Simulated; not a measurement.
AlRu: single-point calculation

AlRu (4 atoms in the cell), set up with DFT, PBE, plane waves, PAW.

The structure was made by a generator, so it may or may not be a known phase.

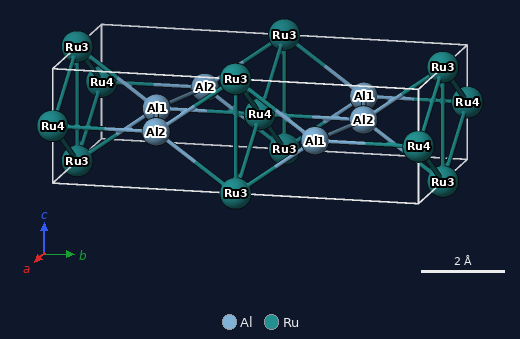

**Figure 1.** The structure (ball-and-stick view of the cell 2 times as large as that of the calculation, set on its symmetry axes, seen slightly off an axis; atoms are numbered from 1 in the order of the input). Near neighbours in the crystal (not all of them lie inside the picture): Al has 2 Al at 2.51 Å and 3 Ru at 2.43 to 2.58 Å; Ru has 4 Al at 2.43 Å and 6 Ru at 2.82 to 2.84 Å; Ru has 2 Al at 2.58 Å and 6 Ru at 2.82 to 2.84 Å.

**The input**
```yaml
crystal:
  lattice:
    - [2.4420450694, -4.5518600089, 0.0]
    - [2.4420450694, 4.5518600089, 0.0]
    - [0.0, 0.0, 2.836125652]
  atoms:
    - { symbol: Al, position: [0.28286802, 0.71713198, 0.5] }
    - { symbol: Al, position: [0.71713198, 0.28286802, 0.5] }
    - { symbol: Ru, position: [0.5, 0.5, 0.0], spin: 0.11 }
    - { symbol: Ru, position: [0.0, 0.0, 0.5], spin: 0.63 }
basis:
  ecutwfc: 420
kpoints:
  mp_grid: { grid: [12, 12, 16] }
hamiltonian:
  xc: pbe
scf:
  occupations: { method: cold, width: 0.1 }
  algorithm: direct_min
output:
  forces: true
  eigenvalues: true
  stress: true
magnetization:
  spin_polarized: true
```

Run as:
```bash
dft run input.yaml --threads 1 --pin off --max-ram 2560MiB --backend cpu --events-out ev --progress --plain --runs-dir out
```

**The program's output**
```
Engine: dft, x86_64-unknown-linux-gnu
Pseudopotentials: kind: paw
Pseudopotential: Al, paw, valence charge 3, recommended cutoff 420 eV (normal), Al.paw
Pseudopotential: Ru, paw, valence charge 16, recommended cutoff 420 eV (normal), Ru.paw
Functional definition: PBE
  parameter kappa = 0.804
  parameter beta = 0.06672455060314922
  exchange = pbe_x(kappa = kappa, mu = beta*pi^2/3)
  correlation = pbe_c(beta = beta)
Error: memory limit exceeded: the `scf loop` phase needs 2.93 GiB against the run's memory maximum of 2.50 GiB; largest carriers: free-energy minimisation 2.10 GiB, wavefunctions 0.34 GiB, unmodelled-tail allowance 0.28 GiB, open shells' way back 0.06 GiB, open shells' solve in a pass 0.04 GiB; wavefunction blocks cannot be spilled: direct minimisation (scf.algorithm: direct_min) keeps further sets of wavefunction blocks in memory
with nothing else changed it takes a maximum of at least 2.94 GiB, with nothing to spare, and 3.23 GiB leaves up to a tenth: --max-ram 3.23GiB where that set the maximum, else more of the term that did, and with no share typed, where 3.23 GiB is over 0.88 of the host's memory or its container's limit, a share of 0.88 or more that holds the maximum too (--max-ram-frac F), where one does; The budget is ten elevenths of this run's memory maximum, which was set by `override`, `--max-ram`. Only more of that lifts it, as far as the next of its terms, where there is one: `probe`, the memory found free on the host or within its container's limit (plus what this process already holds); `hard-limit-fraction`, `--max-ram-frac`'s share of the host's memory or its container's limit, at most the whole. Or run on fewer --threads (every phase holds memory for each worker), or reduce the deck (k-points, bands, cutoff, basis.xc_grid; a resume cannot: its deck is fixed); --dry-run prints the memory plan (there is none under scf.eigensolver.kind: dense, nor of a phonons: deck that is refused for the q-mesh of its integrals; under relax.cell it leaves out what runs after the relaxation; the manual's page Python interface lists what else it leaves out, under The engine at run.memory_plan())
```

**Outcome**

- outcome: refused by the program
- space group (tolerance 0.01 Å): Cmmm (65)
- hardware: 1 thread of Intel Xeon @ 2.50GHz (Skylake/Cascade Lake), 128 GiB of memory available, shared host

Settings chosen away from the usual ones: scf.algorithm set to direct_min; scf.occupations.method set to cold (from gaussian). The program refused the input: “memory limit exceeded: the `scf loop` phase needs 2.93 GiB against the run's memory maximum of 2.50 GiB; largest carriers: free-energy minimisation 2.10 GiB, wavefunctions 0.34 GiB, unmodelled-tail allowance 0.28 GiB, open shells' way back 0.06 GiB, open shells' solve in a pass 0.04 GiB …”

Cost: the run behind this (4 atoms in its input) lasted 1.2 s of wall time on one thread of Intel Xeon Platinum 8259CL (Skylake/Cascade Lake). The machine was shared, and the program was a development build.
